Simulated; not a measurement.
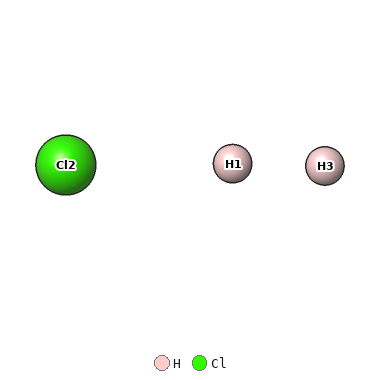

The system is the reacting system ClH2 (fragments ClH + H where the first distance is long, H₂ + Cl where the second is long), spin multiplicity 2; the picture shows the reference structure. Coordinates scanned: (1) distance H1–H3 (bond that forms); (2) distance H1–Cl2 (bond that breaks). Relaxed at each point: all other coordinates. The grid has 13 × 13 points. Points are written as (first, second). All energies are given in eV relative to a guessed transition structure relaxed with its forming and breaking bonds held. In part of the range the unrestricted reference is strongly spin-contaminated. These are results of UKS B3LYP-D4/def2-TZVP, not measurements.

Its coordinates:

```yaml
atoms:
  - { symbol: H, position_ang: [-0.2499, 0.0203, 0.0742] }
  - { symbol: Cl, position_ang: [1.4141, -0.1841, -0.4454] }
  - { symbol: H, position_ang: [-1.1642, 0.1638, 0.3712] }
```

Range: distance H1–H3 (bond that forms) from 0.666 to 2.466 Å; distance H1–Cl2 (bond that breaks) from 1.197 to 2.397 Å.

Q: What will the energy surface look like?

A: The lowest grid point is at (0.747 Å, 2.397 Å), −0.32 eV from a guessed transition structure relaxed with its forming and breaking bonds held. It lies in a valley that leaves the map towards separated partners. Some other grid points that lie below all their computed neighbours, which need not make them true minima: (1.750 Å, 1.325 Å) (0.25 eV higher). The highest grid point, (2.466 Å, 2.397 Å), lies 3.97 eV above the lowest. On the interpolated surface the lowest path from the side where the first distance is long, about (2.29 Å, 1.28 Å), to the side where the second distance is long, (0.747 Å, 2.397 Å), has its top at about (1.23 Å, 1.35 Å), about 0.025 eV above the start and 0.25 eV above the end.

| second ↓, first → | 0.666 | 0.747 | 0.858 | 0.984 | 1.122 | 1.269 | 1.423 | 1.584 | 1.750 | 1.922 | 2.099 | 2.280 | 2.466 |
| --- | --- | --- | --- | --- | --- | --- | --- | --- | --- | --- | --- | --- | --- |
| 2.397 | −0.18 | −0.32 | −0.15 | 0.29 | 0.89 | 1.55 | 2.18 | 2.69 | 3.06 | 3.32 | 3.48 | 3.59 | 3.65 |
| 2.273 | −0.17 | −0.31 | −0.16 | 0.26 | 0.85 | 1.48 | 2.06 | 2.54 | 2.88 | 3.11 | 3.26 | 3.36 | 3.42 |
| 2.152 | −0.15 | −0.31 | −0.17 | 0.23 | 0.79 | 1.38 | 1.91 | 2.33 | 2.64 | 2.84 | 2.97 | 3.05 | 3.11 |
| 2.035 | −0.13 | −0.30 | −0.19 | 0.19 | 0.70 | 1.24 | 1.71 | 2.08 | 2.33 | 2.50 | 2.60 | 2.67 | 2.71 |
| 1.920 | −0.09 | −0.29 | −0.20 | 0.13 | 0.59 | 1.06 | 1.46 | 1.76 | 1.96 | 2.09 | 2.17 | 2.22 | 2.25 |
| 1.809 | −0.04 | −0.26 | −0.21 | 0.06 | 0.46 | 0.85 | 1.17 | 1.40 | 1.55 | 1.65 | 1.70 | 1.74 | 1.76 |
| 1.702 | 0.05 | −0.21 | −0.22 | −0.01 | 0.30 | 0.61 | 0.85 | 1.02 | 1.13 | 1.19 | 1.24 | 1.27 | 1.28 |
| 1.599 | 0.17 | −0.13 | −0.20 | −0.08 | 0.14 | 0.36 | 0.53 | 0.64 | 0.71 | 0.76 | 0.79 | 0.81 | 0.83 |
| 1.501 | 0.36 | 0.01 | −0.15 | −0.12 | 0.01 | 0.14 | 0.24 | 0.30 | 0.35 | 0.38 | 0.40 | 0.41 | 0.42 |
| 1.409 | 0.64 | 0.22 | −0.03 | −0.10 | −0.07 | −0.02 | 0.02 | 0.05 | 0.07 | 0.09 | 0.10 | 0.11 | 0.11 |
| 1.325 | 1.01 | 0.52 | 0.18 | 0.02 | −0.04 | −0.06 | −0.07 | −0.07 | −0.07 | −0.07 | −0.07 | −0.06 | −0.06 |
| 1.251 | 1.50 | 0.93 | 0.50 | 0.25 | 0.12 | 0.04 | −0.01 | −0.04 | −0.06 | −0.07 | −0.07 | −0.07 | −0.07 |
| 1.197 | 1.98 | 1.36 | 0.86 | 0.54 | 0.35 | 0.23 | 0.16 | 0.11 | 0.08 | 0.06 | 0.05 | 0.05 | 0.05 |

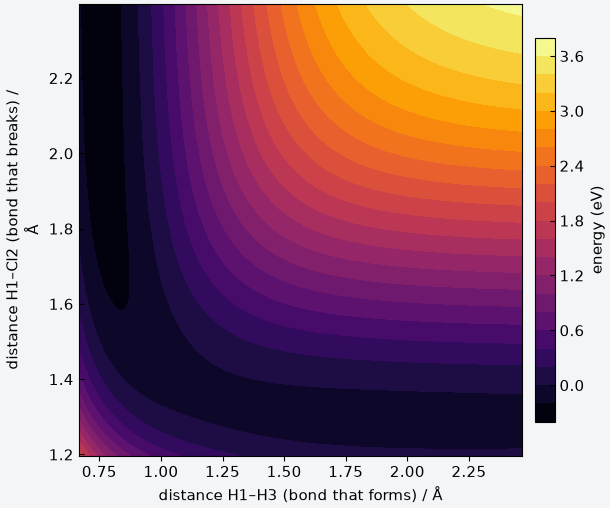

In the figure: filled contours. Between grid points the surface is interpolated.

Each point was launched as `dft run input.yaml --threads 1 --pin off --max-ram 2560MiB --backend cpu --events-out ev --progress --plain --runs-dir out`. Time for the 169 points that were run: 3.2 min on 1 thread of Arm Neoverse V2, with other jobs on the host.
